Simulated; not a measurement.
# One shape, several levels: BNH2 (SMILES B[N])

We compute a comparison of 6 runs (U-revPBE/STO-3G, UB2PLYP/STO-3G, UBHLYP/STO-3G, UPBE/STO-3G, UBCCD(T)/STO-3G, UCCSDTQ/STO-3G) of BNH2. 

The calculation is run with an electronic-structure code.

## 1. The structure to begin with

BNH2: 4 atoms, total charge 0, spin state triplet. SMILES: `B[N]`. The H4–B1 distance was set to 1.776 Å, away from the relaxed value. At this shape the atoms don't form one bonded unit as the SMILES string has it.

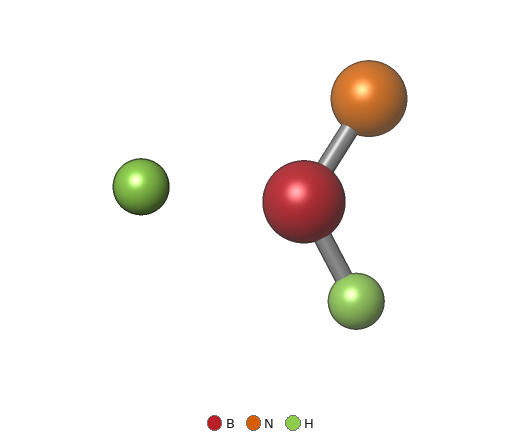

The structure, seen from a chosen angle (boron red, nitrogen orange, hydrogen green).

## 2. A single-point energy at U-revPBE/STO-3G (run 1)

run.yaml reads:

```yaml
crystal:
  periodic: [false, false, false]
  atoms:
    - {symbol: B, position_ang: [-0.079071, -0.319670, 0.468291]}
    - {symbol: N, position_ang: [0.998459, -0.517910, 1.189901]}
    - {symbol: H, position_ang: [-1.100241, -0.800240, 0.826821]}
    - {symbol: H, position_ang: [0.050890, 0.659060, -1.008340]}
basis:
  gaussian:
    orbitals: STO-3G
magnetization:
  spin_polarized: true
  initial_magnetization: 2
hamiltonian:
  xc: {name: revPBE}
accuracy: high
```

On the command line:

```sh
$ dft run run.yaml --threads 1 --pin off --max-ram 2610MiB --events-out events.jsonl --progress --plain --runs-dir runs
```

Standard output:

```text
Warning: RAYON_NUM_THREADS=1 ignored (pool sized by the plan → 1); use --threads N
Functional definition: revPBE
  name "revPBE"
  parameter kappa = 1.245
  parameter beta = 0.06672455060314922
  exchange = pbe_x(kappa = kappa, mu = beta*pi^2/3)
  correlation = pbe_c(beta = beta)
187 factors; integrals over basis functions are off by at most 1.1e-8 eV
mean field evaluation 1: about -2163.4877 eV, gradient 7.7e0 eV
mean field evaluation 2: about -2159.4669 eV, gradient 2.7e1 eV
mean field evaluation 4: about -2163.8825 eV, gradient 2.5e0 eV
mean field evaluation 8: about -2163.8994 eV, gradient 9.6e-2 eV
mean field evaluation 16: about -2163.9432 eV, gradient 8.5e-2 eV
mean field evaluation 32: about -2163.9032 eV, gradient 2.1e-1 eV
mean field evaluation 64: about -2162.4927 eV, gradient 3.5e0 eV
mean field -2163.94360595 eV, -79.5234607450 hartree, gradient 5.3e-8 eV, S^2 2.021050; 8 other end points of the search recorded, 0 dependent functions left out
reference -2163.94360783 eV, -79.5234608142 hartree; 8, 6 occupied and 4, 6 virtual orbitals, 187 factors
Total energy: -2163.94360783 eV, -79.5234608142 hartree
```

Wall time 2.8 s (1 thread of Arm Neoverse V1, shared host); peak memory 0.1 GiB.

## 3. A single-point energy at UB2PLYP/STO-3G (run 2)

input.yaml reads:

```yaml
crystal:
  periodic: [false, false, false]
  atoms:
    - {symbol: B, position_ang: [-0.079071, -0.319670, 0.468291]}
    - {symbol: "N", position_ang: [0.998459, -0.517910, 1.189901]}
    - {symbol: H, position_ang: [-1.100241, -0.800240, 0.826821]}
    - {symbol: H, position_ang: [0.050890, 0.659060, -1.008340]}
basis:
  gaussian: {orbitals: STO-3G}
magnetization: {spin_polarized: true, initial_magnetization: 2}
hamiltonian: {xc: {name: B2PLYP}}
correlation: {frozen_orbitals: {B: 1, H: 0, "N": 1}}
accuracy: high
```

On the command line:

```sh
$ dft run input.yaml --threads 1 --pin off --max-ram 2610MiB --events-out events.jsonl --progress --plain --runs-dir runs
```

Standard output (excerpt; [...] marks lines left out):

```text
Warning: RAYON_NUM_THREADS=1 ignored (pool sized by the plan → 1); use --threads N
Functional definition: B2PLYP
  name "B2PLYP"
[...]
187 factors; integrals over basis functions are off by at most 1.1e-8 eV
[...]
mean field -2160.06172133 eV, -79.3808041165 hartree, gradient 6.4e-8 eV, S^2 2.087417; 2 other end points of the search recorded, 0 dependent functions left out
2 core orbitals not correlated: weight in the atoms' cores, before any rotation towards them, 1.000 or more for the frozen orbitals, at most 0.000 for the correlated occupied ones
reference -2160.06173569 eV, -79.3808046440 hartree; 6, 4 occupied and 4, 6 virtual orbitals, 187 factors
second order -2.26018562 eV of doubles, -0.00000000 eV of singles
Total energy: -2160.67198580 eV, -79.4032309222 hartree
```

Wall time 1.5 s (1 thread of Arm Neoverse V1, shared host); peak memory 0.11 GiB.

Runs 3 to 5 aren't shown in full; the table further down has their settings and results.

## 4. A single-point energy at UCCSDTQ/STO-3G (run 6)

input.yaml reads:

```yaml
crystal:
  periodic: [false, false, false]
  atoms:
    - {symbol: B, position_ang: [-0.079071, -0.319670, 0.468291]}
    - {symbol: N, position_ang: [0.998459, -0.517910, 1.189901]}
    - {symbol: H, position_ang: [-1.100241, -0.800240, 0.826821]}
    - {symbol: H, position_ang: [0.050890, 0.659060, -1.008340]}
basis:
  gaussian: {orbitals: STO-3G}
magnetization: {spin_polarized: true, initial_magnetization: 2}
correlation: {method: ccsdtq, frozen_orbitals: {B: 1, H: 0, "N": 1}}
accuracy: high
scf: {omitted_lower_state_checks: [cluster_reference, increment]}
```

On the command line:

```sh
$ dft run input.yaml --threads 1 --pin off --max-ram 2610MiB --events-out events.jsonl --progress --plain --runs-dir runs
```

Standard output:

```text
Warning: RAYON_NUM_THREADS=1 ignored (pool sized by the plan → 1); use --threads N
[... 13 lines left out ...]
2 core orbitals not correlated: weight in the atoms' cores, before any rotation towards them, 1.000 or more for the frozen orbitals, at most 0.000 for the correlated occupied ones
[... 46 lines left out ...]
Total energy: -2154.51922012 eV, -79.1771209539 hartree
Checks for a lower state left out: cluster_reference, increment
```

Wall time 14 s (1 thread of Arm Neoverse V1, shared host); peak memory 0.14 GiB.

## 5. All runs side by side

```tsv
run	level	frozen core orbitals	energy (Eh)	⟨S²⟩	wall time
1	U-revPBE/STO-3G	–	-79.523461	2.021	2.8 s
2	UB2PLYP/STO-3G	2	-79.403231	2.087	1.5 s
3	UBHLYP/STO-3G	–	-79.493914	2.075	1.2 s
4	UPBE/STO-3G	–	-79.423920	2.022	2.7 s
5	UBCCD(T)/STO-3G	2	-79.176074	2.233	0.24 s
6	UCCSDTQ/STO-3G	2	-79.177121	2.233	14 s
```

## 6. Outcome

| quantity | value |
| --- | --- |
| run 6: total energy | -79.17712 Eh |
| run 6: correlation energy (2 core orbitals frozen) | -93.2 mEh |
| run 6: ⟨S²⟩ of the reference determinant | 2.233 |
| run 6: T1 diagnostic | 0.044 |

**Reading.** Totals of different functionals can't be ranked against each other. In runs 1, 2, 3, 4, 5, 6 the basis is minimal, so dipoles, gaps and forces are rough. Spin contamination of the reference: run 5 ⟨S²⟩ = 2.23, run 6 ⟨S²⟩ = 2.23. All runs together took 22 s, the longest 14 s.
